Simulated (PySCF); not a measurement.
# NH3: NMR shifts at several levels of theory, part 2 of 2

PySCF 2.14.0. Atoms count from 0. Earlier steps stand in the parts before.

## 8. Nuclear shieldings: BP86/cc-pVDZ

Job settings and geometry (Å):

```
{"job": {"kind": "nmr", "xc": "BP86", "basis": "cc-pVDZ", "pop": false}, "charge": 0, "multiplicity": 1}
N      0.005567     0.002694     0.269341
H      0.924501    -0.196064    -0.106804
H     -0.630350    -0.700539    -0.086466
H     -0.289484     0.898682    -0.098925
```

Level: GIAO BP86/cc-pVDZ NMR shielding, non-relativistic, gas phase.

Output:

```text
coarse grid: 2928 points
cycle   1  E = -56.5005643863  dE = -3.181e-02  |g| = 4.768e-01  |ddm| = 3.232e+00
cycle   2  E = -56.4168880156  dE =  8.368e-02  |g| = 7.697e-01  |ddm| = 1.632e+00
cycle   3  E = -56.5503375431  dE = -1.334e-01  |g| = 2.203e-02  |ddm| = 1.028e+00
cycle   4  E = -56.5504512768  dE = -1.137e-04  |g| = 3.437e-03  |ddm| = 3.451e-02
cycle   5  E = -56.5504537654  dE = -2.489e-06  |g| = 4.749e-04  |ddm| = 4.569e-03
final grid: 27112 points
cycle   6  E = -56.5520912572  dE = -6.031e-06  |g| = 5.000e-03  |ddm| = 2.109e-02
cycle   7  E = -56.5520815500  dE =  9.707e-06  |g| = 8.309e-03  |ddm| = 1.759e-02
cycle   8  E = -56.5520964129  dE = -1.486e-05  |g| = 8.290e-05  |ddm| = 1.109e-02
cycle   9  E = -56.5520964144  dE = -1.499e-09  |g| = 9.338e-06  |ddm| = 1.146e-04
cycle  10  E = -56.5520964145  dE = -2.187e-11  |g| = 1.255e-06  |ddm| = 2.041e-05
converged SCF energy = -56.5520964145

GIAO shielding tensors (ppm)
atom      isotropic    diamagn.    paramagn.     s11        s22        s33       span
  0 N      272.027     307.612     -35.585    237.804    289.128    289.147     51.343
  1 H       32.209      30.935       1.274     26.678     27.839     42.109     15.432
  2 H       32.206      30.936       1.270     26.677     27.836     42.105     15.429
  3 H       32.207      30.934       1.272     26.677     27.836     42.106     15.429
```

Run time: 0.3 s. Hardware: 1 thread, shared host.

Key values: δ N0 0.0, H1 -0.51 ppm (means over like atoms).

## 9. NMR shieldings: OPBE/cc-pVDZ

Job settings and geometry (Å):

```
{"job": {"kind": "nmr", "xc": "OPBE", "basis": "cc-pVDZ", "pop": false}, "charge": 0, "multiplicity": 1}
N      0.005567     0.002694     0.269341
H      0.924501    -0.196064    -0.106804
H     -0.630350    -0.700539    -0.086466
H     -0.289484     0.898682    -0.098925
```

With the program's defaults for keys left out, this is: GIAO OPBE/cc-pVDZ NMR shielding, non-relativistic, gas phase.

Output:

```text
coarse grid: 2928 points
cycle   1  E = -56.4899816059  dE = -4.796e-02  |g| = 4.559e-01  |ddm| = 3.239e+00
cycle   2  E = -56.4244927486  dE =  6.549e-02  |g| = 7.010e-01  |ddm| = 1.565e+00
cycle   3  E = -56.5359524324  dE = -1.115e-01  |g| = 2.021e-02  |ddm| = 9.592e-01
cycle   4  E = -56.5360450214  dE = -9.259e-05  |g| = 3.151e-03  |ddm| = 2.794e-02
cycle   5  E = -56.5360472325  dE = -2.211e-06  |g| = 4.504e-04  |ddm| = 4.634e-03
final grid: 27112 points
cycle   6  E = -56.5332857902  dE = -1.529e-05  |g| = 8.363e-03  |ddm| = 3.969e-02
cycle   7  E = -56.5332645100  dE =  2.128e-05  |g| = 1.301e-02  |ddm| = 2.893e-02
cycle   8  E = -56.5333010823  dE = -3.657e-05  |g| = 2.476e-04  |ddm| = 1.771e-02
cycle   9  E = -56.5333010957  dE = -1.344e-08  |g| = 1.830e-05  |ddm| = 3.346e-04
cycle  10  E = -56.5333010958  dE = -7.606e-11  |g| = 1.357e-06  |ddm| = 2.501e-05
converged SCF energy = -56.5333010958

GIAO shielding tensors (ppm)
atom      isotropic    diamagn.    paramagn.     s11        s22        s33       span
  0 N      272.890     306.707     -33.817    240.244    289.204    289.223     48.979
  1 H       32.215      31.078       1.138     26.633     27.782     42.230     15.596
  2 H       32.212      31.078       1.134     26.632     27.779     42.225     15.593
  3 H       32.213      31.077       1.136     26.633     27.780     42.226     15.594
```

Run time: 0.3 s. Hardware: 1 thread, shared host.

In short: δ N0 0.0, H1 -0.51 ppm (means over like atoms).

## 10. Shielding tensors: KT2/cc-pVDZ

Job settings and geometry (Å):

```
{"job": {"kind": "nmr", "xc": "KT2", "basis": "cc-pVDZ", "pop": false}, "charge": 0, "multiplicity": 1}
N      0.005567     0.002694     0.269341
H      0.924501    -0.196064    -0.106804
H     -0.630350    -0.700539    -0.086466
H     -0.289484     0.898682    -0.098925
```

With the program's defaults for keys left out, this is: GIAO KT2/cc-pVDZ NMR shielding, non-relativistic, gas phase.

Output:

```text
coarse grid: 2928 points
cycle   1  E = -57.3522600137  dE = -3.237e-02  |g| = 4.653e-01  |ddm| = 3.263e+00
cycle   2  E = -57.2813508281  dE =  7.091e-02  |g| = 7.183e-01  |ddm| = 1.622e+00
cycle   3  E = -57.4011593118  dE = -1.198e-01  |g| = 1.786e-02  |ddm| = 1.002e+00
cycle   4  E = -57.4012365616  dE = -7.725e-05  |g| = 3.588e-03  |ddm| = 3.275e-02
cycle   5  E = -57.4012392824  dE = -2.721e-06  |g| = 4.721e-04  |ddm| = 4.857e-03
final grid: 27112 points
cycle   6  E = -57.3998642073  dE = -2.878e-05  |g| = 3.086e-03  |ddm| = 3.223e-02
cycle   7  E = -57.3998613663  dE =  2.841e-06  |g| = 4.717e-03  |ddm| = 1.101e-02
cycle   8  E = -57.3998662380  dE = -4.872e-06  |g| = 1.379e-04  |ddm| = 6.675e-03
cycle   9  E = -57.3998662423  dE = -4.233e-09  |g| = 1.370e-05  |ddm| = 1.848e-04
cycle  10  E = -57.3998662423  dE = -4.569e-11  |g| = 1.650e-06  |ddm| = 2.449e-05
converged SCF energy = -57.3998662423

GIAO shielding tensors (ppm)
atom      isotropic    diamagn.    paramagn.     s11        s22        s33       span
  0 N      273.231     306.896     -33.665    241.001    289.337    289.356     48.355
  1 H       32.189      30.950       1.239     26.632     27.811     42.125     15.492
  2 H       32.186      30.951       1.236     26.631     27.808     42.120     15.489
  3 H       32.187      30.949       1.238     26.632     27.809     42.121     15.490
```

Run time: 0.3 s. Hardware: 1 thread, shared host.

Key values: δ N0 0.0, H1 -0.53 ppm (means over like atoms).

## 11. Nuclear shieldings: KT3/cc-pVDZ

Job settings and geometry (Å):

```
{"job": {"kind": "nmr", "xc": "KT3", "basis": "cc-pVDZ", "pop": false}, "charge": 0, "multiplicity": 1}
N      0.005567     0.002694     0.269341
H      0.924501    -0.196064    -0.106804
H     -0.630350    -0.700539    -0.086466
H     -0.289484     0.898682    -0.098925
```

With the program's defaults for keys left out, this is: GIAO KT3/cc-pVDZ NMR shielding, non-relativistic, gas phase.

Output:

```text
coarse grid: 2928 points
cycle   1  E = -57.3068561385  dE = -3.541e-02  |g| = 4.797e-01  |ddm| = 3.335e+00
cycle   2  E = -57.2303991362  dE =  7.646e-02  |g| = 7.396e-01  |ddm| = 1.716e+00
cycle   3  E = -57.3587298715  dE = -1.283e-01  |g| = 1.869e-02  |ddm| = 1.059e+00
cycle   4  E = -57.3588139468  dE = -8.408e-05  |g| = 3.692e-03  |ddm| = 3.229e-02
cycle   5  E = -57.3588169400  dE = -2.993e-06  |g| = 4.414e-04  |ddm| = 5.165e-03
final grid: 27112 points
cycle   6  E = -57.3567943615  dE = -2.958e-05  |g| = 2.354e-03  |ddm| = 3.531e-02
cycle   7  E = -57.3567929409  dE =  1.421e-06  |g| = 3.493e-03  |ddm| = 8.212e-03
cycle   8  E = -57.3567956475  dE = -2.707e-06  |g| = 2.026e-04  |ddm| = 5.081e-03
cycle   9  E = -57.3567956563  dE = -8.877e-09  |g| = 1.822e-05  |ddm| = 2.864e-04
cycle  10  E = -57.3567956564  dE = -7.628e-11  |g| = 1.639e-06  |ddm| = 2.752e-05
converged SCF energy = -57.3567956564

GIAO shielding tensors (ppm)
atom      isotropic    diamagn.    paramagn.     s11        s22        s33       span
  0 N      270.943     305.514     -34.572    238.752    287.028    287.048     48.297
  1 H       32.262      31.074       1.188     26.744     27.978     42.064     15.320
  2 H       32.259      31.075       1.185     26.743     27.975     42.060     15.317
  3 H       32.260      31.073       1.187     26.744     27.975     42.061     15.317
```

Run time: 0.4 s. Hardware: 1 thread, shared host.

Key values: δ N0 0.0, H1 -0.46 ppm (means over like atoms).

## 12. NMR shieldings: B97-D/cc-pVDZ

Job settings and geometry (Å):

```
{"job": {"kind": "nmr", "xc": "B97-D", "basis": "cc-pVDZ", "pop": false}, "charge": 0, "multiplicity": 1}
N      0.005567     0.002694     0.269341
H      0.924501    -0.196064    -0.106804
H     -0.630350    -0.700539    -0.086466
H     -0.289484     0.898682    -0.098925
```

Level: GIAO B97-D/cc-pVDZ NMR shielding, non-relativistic, gas phase.

Output:

```text
coarse grid: 2928 points
cycle   1  E = -56.4698568061  dE = -3.523e-02  |g| = 4.707e-01  |ddm| = 3.273e+00
cycle   2  E = -56.3935537586  dE =  7.630e-02  |g| = 7.432e-01  |ddm| = 1.630e+00
cycle   3  E = -56.5189490669  dE = -1.254e-01  |g| = 2.129e-02  |ddm| = 1.015e+00
cycle   4  E = -56.5190560873  dE = -1.070e-04  |g| = 3.431e-03  |ddm| = 3.413e-02
cycle   5  E = -56.5190585666  dE = -2.479e-06  |g| = 4.842e-04  |ddm| = 4.742e-03
final grid: 27112 points
cycle   6  E = -56.5188049300  dE = -1.031e-05  |g| = 2.562e-03  |ddm| = 1.746e-02
cycle   7  E = -56.5188028751  dE =  2.055e-06  |g| = 4.000e-03  |ddm| = 9.165e-03
cycle   8  E = -56.5188063033  dE = -3.428e-06  |g| = 1.257e-04  |ddm| = 5.558e-03
cycle   9  E = -56.5188063068  dE = -3.518e-09  |g| = 1.347e-05  |ddm| = 1.691e-04
cycle  10  E = -56.5188063068  dE = -4.466e-11  |g| = 1.332e-06  |ddm| = 2.487e-05
converged SCF energy = -56.5188063068

GIAO shielding tensors (ppm)
atom      isotropic    diamagn.    paramagn.     s11        s22        s33       span
  0 N      269.824     306.964     -37.141    236.163    286.644    286.664     50.501
  1 H       32.272      31.039       1.232     26.782     28.013     42.021     15.238
  2 H       32.269      31.040       1.229     26.781     28.010     42.016     15.235
  3 H       32.270      31.039       1.231     26.782     28.010     42.017     15.235
```

Wall time 0.3 s (1 thread, shared host).

In short: δ N0 0.0, H1 -0.41 ppm (means over like atoms).

## 13. NMR shieldings: B3LYP/cc-pVDZ

Job settings and geometry (Å):

```
{"job": {"kind": "nmr", "xc": "B3LYP", "basis": "cc-pVDZ", "pop": false}, "charge": 0, "multiplicity": 1}
N      0.005567     0.002694     0.269341
H      0.924501    -0.196064    -0.106804
H     -0.630350    -0.700539    -0.086466
H     -0.289484     0.898682    -0.098925
```

With the program's defaults for keys left out, this is: GIAO B3LYP/cc-pVDZ NMR shielding, non-relativistic, gas phase.

Output:

```text
coarse grid: 2928 points
cycle   1  E = -56.5133941771  dE = -5.577e-02  |g| = 4.150e-01  |ddm| = 3.150e+00
cycle   2  E = -56.4871509969  dE =  2.624e-02  |g| = 5.412e-01  |ddm| = 1.258e+00
cycle   3  E = -56.5510474237  dE = -6.390e-02  |g| = 1.721e-02  |ddm| = 7.364e-01
cycle   4  E = -56.5511131989  dE = -6.578e-05  |g| = 2.048e-03  |ddm| = 2.589e-02
cycle   5  E = -56.5511140276  dE = -8.287e-07  |g| = 2.829e-04  |ddm| = 2.804e-03
final grid: 27112 points
cycle   6  E = -56.5535535188  dE = -4.059e-06  |g| = 4.028e-03  |ddm| = 1.526e-02
cycle   7  E = -56.5535507694  dE =  2.749e-06  |g| = 5.440e-03  |ddm| = 1.294e-02
cycle   8  E = -56.5535569803  dE = -6.211e-06  |g| = 3.367e-05  |ddm| = 7.441e-03
cycle   9  E = -56.5535569806  dE = -3.081e-10  |g| = 9.942e-06  |ddm| = 6.622e-05
converged SCF energy = -56.5535569806

GIAO shielding tensors (ppm)
atom      isotropic    diamagn.    paramagn.     s11        s22        s33       span
  0 N      273.177     306.905     -33.728    238.862    290.324    290.345     51.483
  1 H       32.133      30.892       1.241     26.527     27.665     42.208     15.681
  2 H       32.130      30.893       1.238     26.526     27.662     42.203     15.677
  3 H       32.131      30.892       1.240     26.527     27.663     42.205     15.678
```

It took 0.3 s on 1 thread, shared host.

This run: δ N0 0.0, H1 -0.30 ppm (means over like atoms).

## 14. Comparing the runs: NMR shifts

Isotropic shieldings (ppm), means over like atoms, with basis size and wall time:

```tsv
run	H1	N0	functions	time
X3LYP/def2-TZVP	32.24	265.7	49	0.5 s
PW91/def2-TZVP	32.28	267.7	49	0.6 s
HF/cc-pVDZ	32.02	276.6	29	0.1 s
LDA/cc-pVDZ	31.85	280.1	29	0.2 s
PBE/cc-pVDZ	32.17	273.8	29	0.3 s
BLYP/cc-pVDZ	32.23	271.5	29	0.3 s
BP86/cc-pVDZ	32.21	272.0	29	0.3 s
OPBE/cc-pVDZ	32.21	272.9	29	0.3 s
KT2/cc-pVDZ	32.19	273.2	29	0.3 s
KT3/cc-pVDZ	32.26	270.9	29	0.4 s
B97-D/cc-pVDZ	32.27	269.8	29	0.3 s
B3LYP/cc-pVDZ	32.13	273.2	29	0.3 s
```

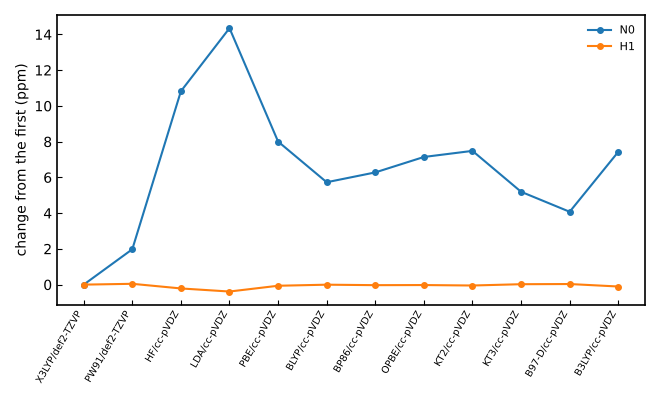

How the tabulated atoms move from run to run.

## 15. Outcome

This closing draws on all 2 parts.

```
                                                                quantity               value
1H shifts against TMS (X3LYP/def2-TZVP, means over atoms taken as alike)           -0.15 ppm
                                       shieldings of N (X3LYP/def2-TZVP)        N0 265.7 ppm
                                            range of the shielding of N0  265.7 to 280.1 ppm
```

**Reading.** Single values in the summary come from the first run of each kind that ended normally (X3LYP/def2-TZVP), which need not be the best level. At X3LYP/def2-TZVP: The largest span, 53 ppm, is at N0, where the paramagnetic term is -48 ppm. Across the 12 runs the shielding of N0 moves most, between 265.7 (X3LYP/def2-TZVP) and 280.1 ppm (LDA/cc-pVDZ).
